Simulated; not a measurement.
# A Ga vacancy in zincblende GaN, 63 atoms, charge −3, part 2 of 2

PAW. The steps go on from the part before.

## Step 4: The band

The input, in.yaml:

```yaml
crystal:
  lattice:
    - [8.996242, 0.000000, 0.000000]
    - [0.000000, 8.996242, 0.000000]
    - [0.000000, 0.000000, 8.996242]
  atoms:
    - { symbol: Ga, position: [0.999772, 0.000021, 0.999468] }
    - { symbol: Ga, position: [0.999726, 0.000028, 0.499582] }
    - { symbol: Ga, position: [0.999725, 0.500166, 0.999485] }
    - { symbol: Ga, position: [0.999848, 0.500063, 0.499529] }
    - { symbol: Ga, position: [0.499874, 0.000059, 0.999475] }
    - { symbol: Ga, position: [0.499834, 0.000089, 0.499531] }
    - { symbol: Ga, position: [0.499791, 0.500075, 0.999576] }
    - { symbol: Ga, position: [0.250347, 0.250658, 0.998598] }
    - { symbol: Ga, position: [0.253915, 0.254170, 0.502235] }
    - { symbol: Ga, position: [0.250281, 0.749616, 0.000600] }
    - { symbol: Ga, position: [0.253801, 0.746177, 0.497017] }
    - { symbol: Ga, position: [0.749323, 0.250538, 0.000568] }
    - { symbol: Ga, position: [0.745859, 0.254095, 0.496942] }
    - { symbol: Ga, position: [0.749204, 0.749492, 0.998415] }
    - { symbol: Ga, position: [0.745666, 0.745882, 0.501909] }
    - { symbol: Ga, position: [0.250401, 0.999200, 0.250103] }
    - { symbol: Ga, position: [0.250274, 0.001101, 0.749030] }
    - { symbol: Ga, position: [0.253924, 0.502846, 0.253633] }
    - { symbol: Ga, position: [0.253813, 0.497482, 0.745602] }
    - { symbol: Ga, position: [0.749338, 0.001150, 0.249990] }
    - { symbol: Ga, position: [0.749212, 0.998887, 0.748927] }
    - { symbol: Ga, position: [0.745897, 0.497554, 0.253559] }
    - { symbol: Ga, position: [0.745622, 0.502355, 0.745386] }
    - { symbol: Ga, position: [0.998907, 0.250675, 0.250068] }
    - { symbol: Ga, position: [0.000837, 0.250511, 0.749025] }
    - { symbol: Ga, position: [0.000880, 0.749631, 0.250025] }
    - { symbol: Ga, position: [0.998658, 0.749431, 0.748964] }
    - { symbol: Ga, position: [0.502546, 0.254228, 0.253646] }
    - { symbol: Ga, position: [0.497226, 0.254062, 0.745582] }
    - { symbol: Ga, position: [0.497261, 0.746173, 0.253570] }
    - { symbol: Ga, position: [0.502142, 0.745883, 0.745409] }
    - { symbol: N, position: [0.124713, 0.125000, 0.124428] }
    - { symbol: N, position: [0.123254, 0.123500, 0.624200] }
    - { symbol: N, position: [0.123225, 0.624827, 0.122960] }
    - { symbol: N, position: [0.124351, 0.625528, 0.625051] }
    - { symbol: N, position: [0.624482, 0.123566, 0.122999] }
    - { symbol: N, position: [0.625347, 0.124591, 0.625014] }
    - { symbol: N, position: [0.625267, 0.625600, 0.124090] }
    - { symbol: N, position: [0.633249, 0.633479, 0.633003] }
    - { symbol: N, position: [0.374257, 0.374604, 0.124068] }
    - { symbol: N, position: [0.366527, 0.366803, 0.633039] }
    - { symbol: N, position: [0.375114, 0.876655, 0.123005] }
    - { symbol: N, position: [0.374191, 0.875639, 0.625020] }
    - { symbol: N, position: [0.876292, 0.375418, 0.123018] }
    - { symbol: N, position: [0.875370, 0.374390, 0.624988] }
    - { symbol: N, position: [0.874744, 0.875032, 0.124362] }
    - { symbol: N, position: [0.876057, 0.876252, 0.624041] }
    - { symbol: N, position: [0.374359, 0.124629, 0.374044] }
    - { symbol: N, position: [0.375069, 0.123543, 0.876062] }
    - { symbol: N, position: [0.366523, 0.633654, 0.366271] }
    - { symbol: N, position: [0.374105, 0.625523, 0.875129] }
    - { symbol: N, position: [0.876363, 0.123597, 0.374810] }
    - { symbol: N, position: [0.874731, 0.124873, 0.874452] }
    - { symbol: N, position: [0.875425, 0.625572, 0.373876] }
    - { symbol: N, position: [0.875945, 0.624546, 0.875757] }
    - { symbol: N, position: [0.124371, 0.374599, 0.374006] }
    - { symbol: N, position: [0.123195, 0.375357, 0.876069] }
    - { symbol: N, position: [0.123314, 0.876660, 0.374837] }
    - { symbol: N, position: [0.124641, 0.874978, 0.874450] }
    - { symbol: N, position: [0.633303, 0.366918, 0.366324] }
    - { symbol: N, position: [0.625230, 0.374381, 0.875137] }
    - { symbol: N, position: [0.625337, 0.875663, 0.373873] }
    - { symbol: N, position: [0.624294, 0.876283, 0.875768] }
  symmetry: { detect: false }
kpoints:
  mp_grid: { grid: [1, 1, 1], shift: [0.25, 0.25, 0.25] }
hamiltonian:
  xc: pbesol
total_charge: -3
scf:
  occupations: { method: fermi_dirac, width: 0.01 }
neb:
  images: 5
  f_tol: 0.06
  max_iterations: 90
  relax_end_points: true
  final_atoms:
    - { symbol: Ga, position: [0.999772, 0.000021, 0.999468] }
    - { symbol: Ga, position: [0.999726, 0.000028, 0.499582] }
    - { symbol: Ga, position: [0.999725, 0.500166, 0.999485] }
    - { symbol: Ga, position: [0.999848, 0.500063, 0.499529] }
    - { symbol: Ga, position: [0.499874, 0.000059, 0.999475] }
    - { symbol: Ga, position: [0.499834, 0.000089, 0.499531] }
    - { symbol: Ga, position: [0.499791, 0.500075, 0.999576] }
    - { symbol: Ga, position: [0.250347, 0.250658, 0.998598] }
    - { symbol: Ga, position: [0.253915, 0.254170, 0.502235] }
    - { symbol: Ga, position: [0.250281, 0.749616, 0.000600] }
    - { symbol: Ga, position: [0.253801, 0.746177, 0.497017] }
    - { symbol: Ga, position: [0.749323, 0.250538, 0.000568] }
    - { symbol: Ga, position: [0.745859, 0.254095, 0.496942] }
    - { symbol: Ga, position: [0.749204, 0.749492, 0.998415] }
    - { symbol: Ga, position: [0.745666, 0.745882, 0.501909] }
    - { symbol: Ga, position: [0.250401, 0.999200, 0.250103] }
    - { symbol: Ga, position: [0.250274, 0.001101, 0.749030] }
    - { symbol: Ga, position: [0.253924, 0.502846, 0.253633] }
    - { symbol: Ga, position: [0.253813, 0.497482, 0.745602] }
    - { symbol: Ga, position: [0.749338, 0.001150, 0.249990] }
    - { symbol: Ga, position: [0.749212, 0.998887, 0.748927] }
    - { symbol: Ga, position: [0.745897, 0.497554, 0.253559] }
    - { symbol: Ga, position: [0.500000, 0.500000, 0.500000] }
    - { symbol: Ga, position: [0.998907, 0.250675, 0.250068] }
    - { symbol: Ga, position: [0.000837, 0.250511, 0.749025] }
    - { symbol: Ga, position: [0.000880, 0.749631, 0.250025] }
    - { symbol: Ga, position: [0.998658, 0.749431, 0.748964] }
    - { symbol: Ga, position: [0.502546, 0.254228, 0.253646] }
    - { symbol: Ga, position: [0.497226, 0.254062, 0.745582] }
    - { symbol: Ga, position: [0.497261, 0.746173, 0.253570] }
    - { symbol: Ga, position: [0.502142, 0.745883, 0.745409] }
    - { symbol: N, position: [0.124713, 0.125000, 0.124428] }
    - { symbol: N, position: [0.123254, 0.123500, 0.624200] }
    - { symbol: N, position: [0.123225, 0.624827, 0.122960] }
    - { symbol: N, position: [0.124351, 0.625528, 0.625051] }
    - { symbol: N, position: [0.624482, 0.123566, 0.122999] }
    - { symbol: N, position: [0.625347, 0.124591, 0.625014] }
    - { symbol: N, position: [0.625267, 0.625600, 0.124090] }
    - { symbol: N, position: [0.633249, 0.633479, 0.633003] }
    - { symbol: N, position: [0.374257, 0.374604, 0.124068] }
    - { symbol: N, position: [0.366527, 0.366803, 0.633039] }
    - { symbol: N, position: [0.375114, 0.876655, 0.123005] }
    - { symbol: N, position: [0.374191, 0.875639, 0.625020] }
    - { symbol: N, position: [0.876292, 0.375418, 0.123018] }
    - { symbol: N, position: [0.875370, 0.374390, 0.624988] }
    - { symbol: N, position: [0.874744, 0.875032, 0.124362] }
    - { symbol: N, position: [0.876057, 0.876252, 0.624041] }
    - { symbol: N, position: [0.374359, 0.124629, 0.374044] }
    - { symbol: N, position: [0.375069, 0.123543, 0.876062] }
    - { symbol: N, position: [0.366523, 0.633654, 0.366271] }
    - { symbol: N, position: [0.374105, 0.625523, 0.875129] }
    - { symbol: N, position: [0.876363, 0.123597, 0.374810] }
    - { symbol: N, position: [0.874731, 0.124873, 0.874452] }
    - { symbol: N, position: [0.875425, 0.625572, 0.373876] }
    - { symbol: N, position: [0.875945, 0.624546, 0.875757] }
    - { symbol: N, position: [0.124371, 0.374599, 0.374006] }
    - { symbol: N, position: [0.123195, 0.375357, 0.876069] }
    - { symbol: N, position: [0.123314, 0.876660, 0.374837] }
    - { symbol: N, position: [0.124641, 0.874978, 0.874450] }
    - { symbol: N, position: [0.633303, 0.366918, 0.366324] }
    - { symbol: N, position: [0.625230, 0.374381, 0.875137] }
    - { symbol: N, position: [0.625337, 0.875663, 0.373873] }
    - { symbol: N, position: [0.624294, 0.876283, 0.875768] }
```

Command:

```bash
> dft run in.yaml --threads 8 --pin off --max-ram 118750MiB --runs-dir r --events-out ev --progress --plain --backend cuda --devices 0, --max-vram 170GiB
```

From the report of the run (the log itself wasn't saved):

| item | value |
| --- | --- |
| plane waves | 14147 |
| k points | 1 |
| bands | 346 |
| electrons | 566 |
| SCF iterations of the last step | 6 |
| free energy (eV) | -128148.4621 |
| E at zero smearing (eV) | -128148.4621 |
| Fermi energy (eV) | 10.961 |
| largest force (eV/Å) | 0.014 on atom 31 |

It took 23 s on 1 × NVIDIA GB200 with 8 threads of Arm Neoverse-V2, shared host; peak host memory 2.3 GiB.

Images of the final band:

| image | path (Å) | energy (eV) | Ga23: x | y | z (Å) |
| --- | --- | --- | --- | --- | --- |
| 0 | 0.00 | 0.000 | 6.708 | 4.519 | 6.706 |
| 1 | 0.60 | 0.636 | 6.394 | 4.371 | 6.391 |
| 2 | 1.20 | 1.651 | 6.018 | 4.186 | 6.016 |
| 3 | 1.80 | 2.087 | 5.613 | 4.108 | 5.611 |
| 4 | 2.40 | 1.641 | 5.215 | 4.199 | 5.212 |
| 5 | 2.99 | 0.616 | 4.845 | 4.385 | 4.842 |
| 6 | 3.58 | 0.000 | 4.535 | 4.524 | 4.532 |

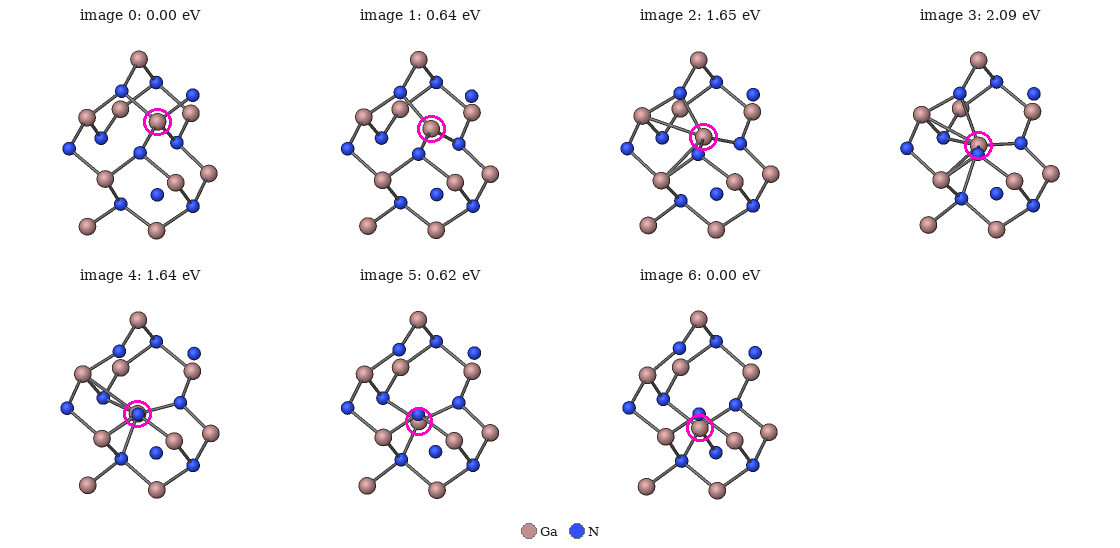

The atoms about the path in each image; Ga23 is ringed.

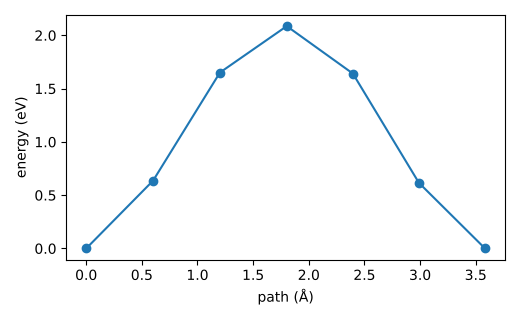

Energy along the path.

At the highest image the nearest atoms to Ga23 are N39 at 1.80 Å, N60 at 2.26 Å, N41 at 2.26 Å, N45 at 2.28 Å, N61 at 2.28 Å.

The barrier read from these images is 2.09 eV, at the single k point (¼, ¼, ¼) in a cell of 63 atoms.

## Step 5: HSE06 single point

The input, in.yaml:

```yaml
crystal:
  lattice:
    - [8.996242, 0.000000, 0.000000]
    - [0.000000, 8.996242, 0.000000]
    - [0.000000, 0.000000, 8.996242]
  atoms:
    - { symbol: Ga, position: [0.998649, 0.000547, 0.998382] }
    - { symbol: Ga, position: [0.006529, 0.001339, 0.500036] }
    - { symbol: Ga, position: [0.996194, 0.504943, 0.995928] }
    - { symbol: Ga, position: [0.992938, 0.498324, 0.502484] }
    - { symbol: Ga, position: [0.500303, 0.001339, 0.006262] }
    - { symbol: Ga, position: [0.497633, 0.996326, 0.497365] }
    - { symbol: Ga, position: [0.502751, 0.498324, 0.992670] }
    - { symbol: Ga, position: [0.248710, 0.252654, 0.000909] }
    - { symbol: Ga, position: [0.258798, 0.259914, 0.502716] }
    - { symbol: Ga, position: [0.248379, 0.751164, 0.000674] }
    - { symbol: Ga, position: [0.253821, 0.743664, 0.497634] }
    - { symbol: Ga, position: [0.746918, 0.259838, 0.990739] }
    - { symbol: Ga, position: [0.757348, 0.231615, 0.492236] }
    - { symbol: Ga, position: [0.751446, 0.743506, 0.995063] }
    - { symbol: Ga, position: [0.750743, 0.755773, 0.498570] }
    - { symbol: Ga, position: [0.250854, 0.000773, 0.250587] }
    - { symbol: Ga, position: [0.243076, 0.001155, 0.749062] }
    - { symbol: Ga, position: [0.253620, 0.505181, 0.253353] }
    - { symbol: Ga, position: [0.256512, 0.498491, 0.746827] }
    - { symbol: Ga, position: [0.749330, 0.001155, 0.242809] }
    - { symbol: Ga, position: [0.751842, 0.996502, 0.751574] }
    - { symbol: Ga, position: [0.747094, 0.498491, 0.256245] }
    - { symbol: Ga, position: [0.623931, 0.456665, 0.623664] }
    - { symbol: Ga, position: [0.001176, 0.252654, 0.248442] }
    - { symbol: Ga, position: [0.991006, 0.259838, 0.746651] }
    - { symbol: Ga, position: [0.000941, 0.751164, 0.248112] }
    - { symbol: Ga, position: [0.995330, 0.743506, 0.751179] }
    - { symbol: Ga, position: [0.502983, 0.259914, 0.258531] }
    - { symbol: Ga, position: [0.492503, 0.231615, 0.757081] }
    - { symbol: Ga, position: [0.497901, 0.743664, 0.253554] }
    - { symbol: Ga, position: [0.498838, 0.755773, 0.750476] }
    - { symbol: N, position: [0.124682, 0.125661, 0.124414] }
    - { symbol: N, position: [0.124950, 0.133700, 0.624609] }
    - { symbol: N, position: [0.124744, 0.624896, 0.124477] }
    - { symbol: N, position: [0.124736, 0.621442, 0.624427] }
    - { symbol: N, position: [0.624877, 0.133700, 0.124683] }
    - { symbol: N, position: [0.624604, 0.115787, 0.624337] }
    - { symbol: N, position: [0.624694, 0.621442, 0.124468] }
    - { symbol: N, position: [0.627023, 0.656347, 0.626756] }
    - { symbol: N, position: [0.375848, 0.376581, 0.125120] }
    - { symbol: N, position: [0.388271, 0.371116, 0.634384] }
    - { symbol: N, position: [0.375133, 0.875965, 0.125735] }
    - { symbol: N, position: [0.368623, 0.878976, 0.625015] }
    - { symbol: N, position: [0.873874, 0.376451, 0.124264] }
    - { symbol: N, position: [0.861727, 0.370605, 0.614947] }
    - { symbol: N, position: [0.874061, 0.875734, 0.122888] }
    - { symbol: N, position: [0.880690, 0.879256, 0.623830] }
    - { symbol: N, position: [0.375281, 0.127578, 0.375014] }
    - { symbol: N, position: [0.367367, 0.116440, 0.881781] }
    - { symbol: N, position: [0.370351, 0.629950, 0.370084] }
    - { symbol: N, position: [0.374293, 0.628372, 0.875063] }
    - { symbol: N, position: [0.882048, 0.116440, 0.367100] }
    - { symbol: N, position: [0.874360, 0.127578, 0.874092] }
    - { symbol: N, position: [0.875331, 0.628372, 0.374025] }
    - { symbol: N, position: [0.879751, 0.629899, 0.879484] }
    - { symbol: N, position: [0.125387, 0.376581, 0.375581] }
    - { symbol: N, position: [0.124532, 0.376451, 0.873607] }
    - { symbol: N, position: [0.126002, 0.875965, 0.374866] }
    - { symbol: N, position: [0.123155, 0.875734, 0.873794] }
    - { symbol: N, position: [0.634651, 0.371116, 0.388003] }
    - { symbol: N, position: [0.615214, 0.370604, 0.861460] }
    - { symbol: N, position: [0.625283, 0.878975, 0.368355] }
    - { symbol: N, position: [0.624098, 0.879256, 0.880423] }
  symmetry: { detect: false }
kpoints:
  mp_grid: { grid: [1, 1, 1], shift: [0.25, 0.25, 0.25] }
hamiltonian:
  xc: hse06
total_charge: -3
scf:
  occupations: { method: fermi_dirac, width: 0.01 }
output:
  forces: true
  eigenvalues: true
  populations: true
  charged_corrections: { epsilon: 9.7 }
  eigenstates: { kpoints: [[0.25, 0.25, 0.25]], e_range: [-6.0, 6.0], localisation: true }
```

Command:

```bash
> dft run in.yaml --threads 8 --pin off --max-ram 118750MiB --runs-dir r --events-out ev --progress --plain --backend cuda --devices 0, --max-vram 170GiB
```

Only the run's report was kept, not its log:

| item | value |
| --- | --- |
| plane waves | 14147 |
| k points | 1 |
| bands | 346 |
| electrons | 566 |
| SCF iterations | 23 |
| outer exchange loops | 3 |
| free energy (eV) | -129565.5702 |
| E at zero smearing (eV) | -129565.5702 |
| Fermi energy (eV) | 10.895 |
| largest force (eV/Å) | 0.200 on atom 50 |
| monopole term (eV) | 2.107 |

Wall time 14 s (1 × NVIDIA GB200 with 8 threads of Arm Neoverse-V2, shared host); peak host memory 3 GiB.

At the single k point (¼, ¼, ¼) the filled levels end at 9.210 eV and the empty ones begin at 12.580 eV, a spacing of 3.37 eV.

Frontier states and how far they spread:

| level (eV) | spin | filling | atoms sharing it | main element | its share | largest atom |
| --- | --- | --- | --- | --- | --- | --- |
| -0.59 | both | 2.00 | 9.6 | N | 0.87 | N55 (0.24) |
| -0.11 | both | 2.00 | 5.2 | N | 0.89 | N55 (0.32) |
| 0.00 | both | 2.00 | 4.5 | N | 0.88 | N39 (0.42) |
| 3.37 | both | 0.00 | 45.0 | N | 0.54 | – |

## Step 6: Summary of results

The summary covers parts 1 to 2.

```
                   level        time  top filled to lowest empty (eV)
      PBEsol, relaxation   3 s (GPU)                             2.10
                   HSE06  13 s (GPU)                             3.44
HSE06, at the band's top  14 s (GPU)                             3.37
```

| quantity | value |
| --- | --- |
| relaxation | 4 recorded steps, 2.00 eV gained |
| largest shift | 0.14 Å (N41 and others alike) |
| barrier forwards, backwards | 2.09, 2.09 eV |
| jump | Ga by 3.07 Å |
| band iterations | 9 |
| top less start by HSE06 | 2.31 eV |

**In words.** Relaxation gains 2.00 eV, with shifts up to 0.14 Å (N41 and others alike). The PBEsol barrier is 2.09 eV forwards and 2.09 eV back, about 81 times kT at 300 K, without charge corrections. The cell's size and k points aren't converged for it. The top is a first-order saddle. On the same two geometries HSE06 gives 2.31 eV. At the same k points, PBEsol gives a spacing 1.34 eV smaller than the 3.44 eV of HSE06. In a defect cell this spacing can involve defect levels, so it need not be the gap.
